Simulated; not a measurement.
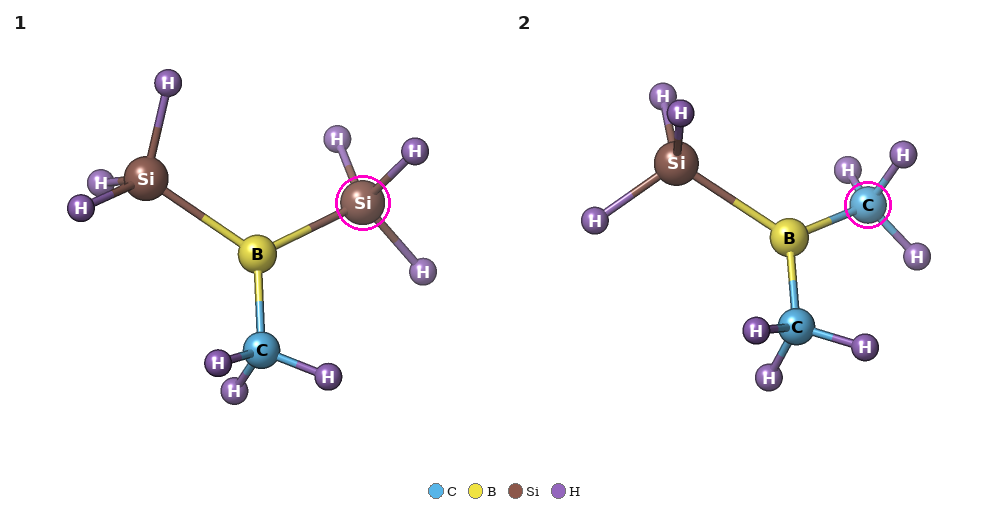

2 molecules with one skeleton, seen from the same side and at one scale; the atom that differs is circled. Charge 0, singlet. Computed geometries: PBE0-D4/def2-TZVP optimisations, one conformation each. Properties computed with an electronic-structure code.

One atom differs, called X below: Si in panel 1, C in panel 2. Their formulas are CH9BSi2 (`CB([SiH3])[SiH3]`), C2H9BSi (`CB(C)[SiH3]`).

### In which is the dipole moment larger (PBE-D4/def2-TZVPP)?

In panel 2 (X = C).

### In which is the length of X–B larger (PBE0-D4/def2-TZVP)?

In panel 1 (X = Si).

Give the values. With PBE0-D4/def2-TZVP: length of X–B (Å), mean length of X–H (Å), mean angle H–X–H (°). With ωB97M-V/def2-QZVPP: HOMO energy (Kohn–Sham orbital) (eV), HOMO–LUMO gap (eV). With PBE-D4/def2-TZVPP: dipole moment (D).

| quantity | 1 (Si) | 2 (C) | 2 − 1 |
| --- | --- | --- | --- |
| length of X–B (Å) | 2.018 | 1.561 | −0.457 |
| mean length of X–H (Å) | 1.492 | 1.096 | −0.396 |
| mean angle H–X–H (°) | 107.8 | 107.2 | −0.6 |
| HOMO energy (Kohn–Sham orbital) (eV) | −9.53 | −9.74 | −0.21 |
| HOMO–LUMO gap (eV) | 9.21 | 10.37 | +1.16 |
| dipole moment (D) | 1.35 | 1.40 | +0.05 |

Cost: 6 timed runs behind this (inputs of 13 atoms) needed 1.9 to 60 s of wall time each (median 8.9 s), on 2 to 4 threads of AMD EPYC 7R13 or Arm Neoverse V2, plus one NVIDIA H100 GPU for 3 of the runs. The hosts and some GPUs were shared, so the times are rough. The program was a development build.
